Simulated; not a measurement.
# What a change does: single-point calculation on Hf$_{4}$CS$_{8}$O

System: Hf$_{4}$CS$_{8}$O (slab, 14 atoms in the cell).
Method of run A: DFT PBE+D3(BJ), scalar-relativistic, plane waves, PAW, PAW set soft_1, no spin polarisation.

Text and figures count atoms from 1; the logs count them from 0 in places.

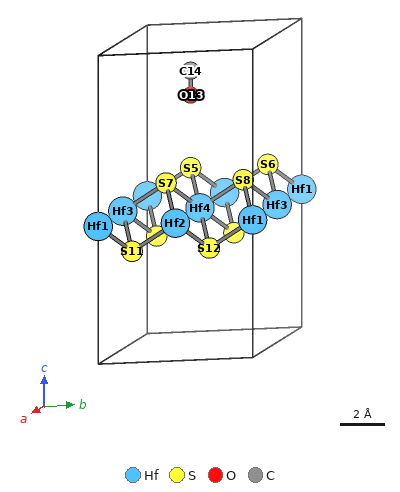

The structure (ball-and-stick view of the cell of the calculation, with the vacuum cut short, seen slightly off an axis; atoms are numbered from 1 in the order of the input). An atom can appear more than once, as a periodic image. Near neighbours in the periodic cell (some may lie outside the picture): Hf has 6 S at 2.55 Å; S has 3 Hf at 2.55 Å; O has 1 C at 1.15 Å; C has 1 O at 1.15 Å.

**The input, run A**
```yaml
crystal:
  lattice:
    - [7.2368784789, 1.0e-10, 0.0]
    - [-3.6184392395, 6.2673206068, 0.0]
    - [0.0, 0.0, 21.4610910331]
  atoms:
    - { symbol: Hf, position: [0.0, 0.0, 0.2542063452] }
    - { symbol: Hf, position: [0.0, 0.5, 0.2542063452] }
    - { symbol: Hf, position: [0.5, 0.0, 0.2542063452] }
    - { symbol: Hf, position: [0.5, 0.5, 0.2542063452] }
    - { symbol: S, position: [0.1666666667, 0.3333333333, 0.3220288765] }
    - { symbol: S, position: [0.1666666667, 0.8333333333, 0.3220288765] }
    - { symbol: S, position: [0.6666666667, 0.3333333333, 0.3220288765] }
    - { symbol: S, position: [0.6666666667, 0.8333333333, 0.3220288765] }
    - { symbol: S, position: [0.3333333333, 0.1666666667, 0.186383814] }
    - { symbol: S, position: [0.3333333333, 0.6666666667, 0.186383814] }
    - { symbol: S, position: [0.8333333333, 0.1666666667, 0.186383814] }
    - { symbol: S, position: [0.8333333333, 0.6666666667, 0.186383814] }
    - { symbol: O, position: [0.1666666667, 0.3333333333, 0.4804551184] }
    - { symbol: C, position: [0.1666666667, 0.3333333333, 0.5340404649] }
basis:
  ecutwfc: 420
kpoints:
  mp_grid: { grid: [6, 6, 1] }
hamiltonian:
  xc: pbe
  pseudopotentials: { kind: paw, paw: { folder: soft_1 } }
  dispersion: d3bj
scf:
  occupations: { method: gaussian, width: 0.05 }
output:
  forces: true
  eigenvalues: true
efield:
  axis: 3
  dipole_correction: true
  ramp_width: 0.04
```

Launched with:
```bash
dft run input.yaml --threads 1 --pin off --max-ram 3072MiB --backend cpu --events-out ev --progress --plain --runs-dir out
```

Hardware: 1 thread of Arm Neoverse V2, 24 GiB of memory available, shared host.

**Output, shortened to warnings, some set-up lines, iterations and results (run A)**
```
Basis set: ecut = 420 eV, 18887 PW (Γ), exchange–correlation on 100×100×288 points (8 copies of the dense FFT grid, shifted against one another)
Symmetry: 6 space group operations
k-points: 7 of 36 (time reversal used)
[...]
SCF iter   1: F=—  HF=-70947.893699 eV  |F-HF|=—  |Δ(HF+E_count)|=         —  Δρ=3.39e-2  dr2=1.46e1  ethr=3.10e-3  p=0.000 e·Å  D=7.11e-7 V/Å  ΔV_dip=-0.00 eV  …
SCF iter   2: F=—  HF=-70943.992267 eV  |F-HF|=—  |Δ(HF+E_count)|=    3.90e0  Δρ=1.49e-2  dr2=2.02e0  ethr=3.10e-3  p=0.060 e·Å  D=1.12e-2 V/Å  ΔV_dip=-0.24 eV  …
SCF iter   3: F=—  HF=-70943.674704 eV  |F-HF|=—  |Δ(HF+E_count)|=   3.18e-1  Δρ=8.38e-3  dr2=6.18e-1  ethr=1.25e-3  p=-0.075 e·Å  D=-1.39e-2 V/Å  ΔV_dip=0.30 eV  …
SCF iter   4: F=—  HF=-70943.590432 eV  |F-HF|=—  |Δ(HF+E_count)|=   8.43e-2  Δρ=3.62e-3  dr2=8.06e-2  ethr=3.82e-4  p=0.001 e·Å  D=2.73e-4 V/Å  ΔV_dip=-0.01 eV  …
SCF iter   5: F=—  HF=-70943.593986 eV  |F-HF|=—  |Δ(HF+E_count)|=   3.55e-3  Δρ=1.52e-3  dr2=2.99e-2  ethr=4.97e-5  p=-0.049 e·Å  D=-9.18e-3 V/Å  ΔV_dip=0.20 eV  …
SCF iter   6: F=—  HF=-70943.591497 eV  |F-HF|=—  |Δ(HF+E_count)|=   2.49e-3  Δρ=3.56e-4  dr2=4.20e-3  ethr=1.84e-5  p=-0.015 e·Å  D=-2.77e-3 V/Å  ΔV_dip=0.06 eV  …
SCF iter   7: F=—  HF=-70943.591109 eV  |F-HF|=—  |Δ(HF+E_count)|=   3.89e-4  Δρ=1.77e-4  dr2=2.96e-4  ethr=2.59e-6  p=-0.025 e·Å  D=-4.56e-3 V/Å  ΔV_dip=0.10 eV  …
SCF iter   8: F=—  HF=-70943.591128 eV  |F-HF|=—  |Δ(HF+E_count)|=   1.97e-5  Δρ=7.70e-5  dr2=3.50e-5  ethr=1.83e-7  p=-0.023 e·Å  D=-4.34e-3 V/Å  ΔV_dip=0.09 eV  …
SCF iter   9: F=—  HF=-70943.591159 eV  |F-HF|=—  |Δ(HF+E_count)|=   3.01e-5  Δρ=2.63e-5  dr2=4.65e-6  ethr=2.16e-8  p=-0.024 e·Å  D=-4.37e-3 V/Å  ΔV_dip=0.09 eV  …
SCF iter  10: F=—  HF=-70943.591164 eV  |F-HF|=—  |Δ(HF+E_count)|=   5.54e-6  Δρ=6.15e-6  dr2=5.57e-7  ethr=2.87e-9  p=-0.023 e·Å  D=-4.33e-3 V/Å  ΔV_dip=0.09 eV  …
SCF iter  11: F=-70943.591164 eV  HF=-70943.591164 eV  |F-HF|=8.60e-9  |Δ(HF+E_count)|=   6.57e-8  Δρ=1.11e-6  dr2=1.73e-8  ethr=6.17e-11  p=-0.023 e·Å  D=-4.33e-3 V/Å  …
SCF 1 converged in 11 iterations: F = -70943.591164 eV  dr2 = 1.73e-8
SCF converged after 11 iterations
Free energy (F): -70943.591164 eV
Harris-Foulkes:  -70943.591164 eV  (|F-HF|=8.60e-9)
Internal energy: -70943.591164 eV  (E = F + TS)
E sigma→0 (E₀):  -70943.591164 eV
Fermi energy:    -1.482708 eV
Dipole field:    D = -0.004352 V/Å  (p = -0.023408 e·Å, saw-weighted, corrected)
Work function:   Φ+ = 5.8269 eV   Φ− = 5.7335 eV
Levels:          The Fermi level and band energies are counted from a zero that moves with the ramp; work functions are not
--- Per-component energies (eV) ---
  E_band       = -2622.232638
  E_kinetic    = 2707.042458
  E_local      = -147747.629702  (includes V_loc(G=0)·N_el)
  E_nonlocal   = 599.108473
  E_hartree    = 72003.111745
  E_xc         = -1888.858343
  E_vxc        = -1819.939432  (∫ρ·V_xc dr)
  E_paw        = -35921.240380  (= ΣΔE_a)
  E_vpaw       = -365.652409  (= ΣTr[D̂ρ^β])
  E_aug_tail   = 0.001105  (compensation charges beyond the density's cutoff)
  E_efield     = 0.000051  (sawtooth field / dipole correction)
  E_vefield    = -1.372352  (∫n·V_field dr)
  E_ewald      = 39307.696100
  E_disp       = -2.822670  (pairwise vdW)
  E_smearing   = -0.000000  (= −TS)
  E_closure    = 0.000000  (closes the sum)
  Σ components = -70943.591164   (vs F -70943.591164, Δ=0.00e0)
--- Forces (eV/Å), atoms counted from 1 ---
  atom   1  Hf    -0.00000000     0.02417742     0.00747929
  atom   2  Hf     0.02093826    -0.01208871     0.00747929
  atom   3  Hf     0.00000000     0.00000000    -0.01007960
  atom   4  Hf    -0.02093826    -0.01208871     0.00747929
  atom   5  S     -0.00000000    -0.00000000    -0.06381775
  atom   6  S      0.00046209     0.00026679     0.01081743
  atom   7  S      0.00000000    -0.00053358     0.01081743
  atom   8  S     -0.00046209     0.00026679     0.01081743
  atom   9  S      0.00518979    -0.00299633     0.00230288
  atom  10  S     -0.00000000     0.00599265     0.00230288
  atom  11  S     -0.00518979    -0.00299633     0.00230288
  atom  12  S      0.00000000     0.00000000    -0.00168738
  atom  13  O      0.00000000     0.00000000     1.57412360
  atom  14  C     -0.00000000     0.00000000    -1.56030968
  max |Σ_I F_I| component: 2.80e-5 eV/Å
```

The input of run B differs as follows (lines with − go, lines with + come):
```diff
-    - { symbol: O, position: [0.1666666667, 0.3333333333, 0.4804551184] }
-    - { symbol: C, position: [0.1666666667, 0.3333333333, 0.5340404649] }
+    - { symbol: O, position: [0.3333333333, 0.4166666667, 0.4804551184] }
+    - { symbol: C, position: [0.3333333333, 0.4166666667, 0.5340404649] }
```

Predict how the results change.

With the same functional and potentials, run B lies 0.7 meV per atom lower. The number of SCF iterations is the same. The irreducible k-points go from 7 to 13. On the same kind of shared host run B took about 2 times as long.

**Output, shortened to warnings, some set-up lines, iterations and results (run B)**
```
Basis set: ecut = 420 eV, 18887 PW (Γ), exchange–correlation on 100×100×288 points (8 copies of the dense FFT grid, shifted against one another)
Symmetry: 2 space group operations
k-points: 13 of 36 (time reversal used)
[...]
SCF iter   1: F=—  HF=-70947.900625 eV  |F-HF|=—  |Δ(HF+E_count)|=         —  Δρ=3.39e-2  dr2=1.46e1  ethr=3.10e-3  p=0.000 e·Å  D=7.11e-7 V/Å  ΔV_dip=-0.00 eV  …
SCF iter   2: F=—  HF=-70944.000268 eV  |F-HF|=—  |Δ(HF+E_count)|=    3.90e0  Δρ=1.49e-2  dr2=2.02e0  ethr=3.10e-3  p=0.059 e·Å  D=1.09e-2 V/Å  ΔV_dip=-0.23 eV  …
SCF iter   3: F=—  HF=-70943.683606 eV  |F-HF|=—  |Δ(HF+E_count)|=   3.17e-1  Δρ=8.37e-3  dr2=6.17e-1  ethr=1.25e-3  p=-0.077 e·Å  D=-1.44e-2 V/Å  ΔV_dip=0.31 eV  …
SCF iter   4: F=—  HF=-70943.599710 eV  |F-HF|=—  |Δ(HF+E_count)|=   8.39e-2  Δρ=3.62e-3  dr2=8.09e-2  ethr=3.81e-4  p=-0.001 e·Å  D=-1.73e-4 V/Å  ΔV_dip=0.00 eV  …
SCF iter   5: F=—  HF=-70943.603265 eV  |F-HF|=—  |Δ(HF+E_count)|=   3.56e-3  Δρ=1.52e-3  dr2=3.03e-2  ethr=4.99e-5  p=-0.053 e·Å  D=-9.85e-3 V/Å  ΔV_dip=0.21 eV  …
SCF iter   6: F=—  HF=-70943.600744 eV  |F-HF|=—  |Δ(HF+E_count)|=   2.52e-3  Δρ=3.61e-4  dr2=4.31e-3  ethr=1.87e-5  p=-0.018 e·Å  D=-3.37e-3 V/Å  ΔV_dip=0.07 eV  …
SCF iter   7: F=—  HF=-70943.600335 eV  |F-HF|=—  |Δ(HF+E_count)|=   4.09e-4  Δρ=1.77e-4  dr2=2.90e-4  ethr=2.66e-6  p=-0.028 e·Å  D=-5.16e-3 V/Å  ΔV_dip=0.11 eV  …
SCF iter   8: F=—  HF=-70943.600365 eV  |F-HF|=—  |Δ(HF+E_count)|=   3.02e-5  Δρ=7.68e-5  dr2=3.47e-5  ethr=1.79e-7  p=-0.027 e·Å  D=-4.96e-3 V/Å  ΔV_dip=0.11 eV  …
SCF iter   9: F=—  HF=-70943.600463 eV  |F-HF|=—  |Δ(HF+E_count)|=   9.75e-5  Δρ=2.62e-5  dr2=4.57e-6  ethr=2.14e-8  p=-0.027 e·Å  D=-4.99e-3 V/Å  ΔV_dip=0.11 eV  …
SCF iter  10: F=—  HF=-70943.600468 eV  |F-HF|=—  |Δ(HF+E_count)|=   5.52e-6  Δρ=6.14e-6  dr2=5.50e-7  ethr=2.82e-9  p=-0.027 e·Å  D=-4.96e-3 V/Å  ΔV_dip=0.11 eV  …
SCF iter  11: F=-70943.600468 eV  HF=-70943.600468 eV  |F-HF|=7.25e-9  |Δ(HF+E_count)|=   6.19e-8  Δρ=1.05e-6  dr2=1.72e-8  ethr=6.17e-11  p=-0.027 e·Å  D=-4.95e-3 V/Å  …
SCF 1 converged in 11 iterations: F = -70943.600468 eV  dr2 = 1.72e-8
SCF converged after 11 iterations
Free energy (F): -70943.600468 eV
Harris-Foulkes:  -70943.600468 eV  (|F-HF|=7.25e-9)
Internal energy: -70943.600468 eV  (E = F + TS)
E sigma→0 (E₀):  -70943.600468 eV
Fermi energy:    -1.488468 eV
Dipole field:    D = -0.004976 V/Å  (p = -0.026768 e·Å, saw-weighted, corrected)
Work function:   Φ+ = 5.8396 eV   Φ− = 5.7328 eV
Levels:          The Fermi level and band energies are counted from a zero that moves with the ramp; work functions are not
--- Per-component energies (eV) ---
  E_band       = -2623.071620
  E_kinetic    = 2706.986280
  E_local      = -147745.591719  (includes V_loc(G=0)·N_el)
  E_nonlocal   = 599.102434
  E_hartree    = 72001.788956
  E_xc         = -1888.836746
  E_vxc        = -1819.910085  (∫ρ·V_xc dr)
  E_paw        = -35921.238986  (= ΣΔE_a)
  E_vpaw       = -365.651900  (= ΣTr[D̂ρ^β])
  E_aug_tail   = 0.001099  (compensation charges beyond the density's cutoff)
  E_efield     = 0.000067  (sawtooth field / dipole correction)
  E_vefield    = -1.569292  (∫n·V_field dr)
  E_ewald      = 39307.010973
  E_disp       = -2.822827  (pairwise vdW)
  E_smearing   = -0.000000  (= −TS)
  E_closure    = 0.000000  (closes the sum)
  Σ components = -70943.600468   (vs F -70943.600468, Δ=0.00e0)
--- Forces (eV/Å), atoms counted from 1 ---
  atom   1  Hf    -0.00225916     0.01618100     0.00496179
  atom   2  Hf     0.01288358    -0.01004698     0.00496179
  atom   3  Hf     0.00225671     0.00130291    -0.00517958
  atom   4  Hf    -0.01274075    -0.00735588     0.00977589
  atom   5  S     -0.00572277    -0.00330405    -0.02781352
  atom   6  S      0.00083447     0.00048178     0.00909067
  atom   7  S     -0.00269691     0.00030568     0.01010493
  atom   8  S     -0.00108373    -0.00248843     0.01010493
  atom   9  S      0.00274543    -0.00139942     0.00286906
  atom  10  S      0.00016079     0.00307732     0.00286906
  atom  11  S     -0.00418318    -0.00241516     0.00064854
  atom  12  S     -0.00072653    -0.00041946    -0.00021383
  atom  13  O      0.01214399     0.00701133     1.54388391
  atom  14  C     -0.00161248    -0.00093097    -1.56600850
  max |Σ_I F_I| component: 5.51e-5 eV/Å
```

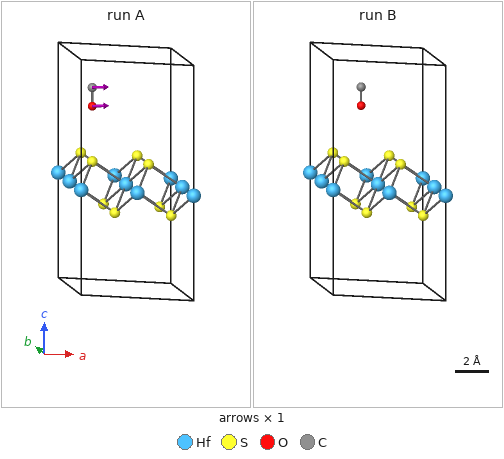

The two input geometries at one scale (ball-and-stick view of the cell of the calculation, with the vacuum cut short, seen slightly off an axis). The pink arrows on the first give the shifts of the atoms relative to the cell, at true length. The largest moves, 1.04 Å, are those of O and C atoms. Largest moves by element: O 1.04 Å, C 1.04 Å. S and Hf stay in place. The lattice vectors keep their values.

**The two runs side by side**

| quantity | run A | run B |
| --- | --- | --- |
| outcome | converged | converged |
| free energy per atom (eV) | −5067.3994 | −5067.4000 |
| gap on the mesh (eV) | 1.21 | 1.21 |
| work function (eV) | 5.83 | 5.84 |
| largest force (eV/Å) | 1.574 | 1.566 |
| SCF iterations | 11 | 11 |
| irreducible k-points | 7 | 13 |
| plane waves at Γ | 18887 | 18887 |
| wall time (shared host) | 79 s | 2.6 min |

For both runs: Spin–orbit coupling is left out, which matters for Hf.
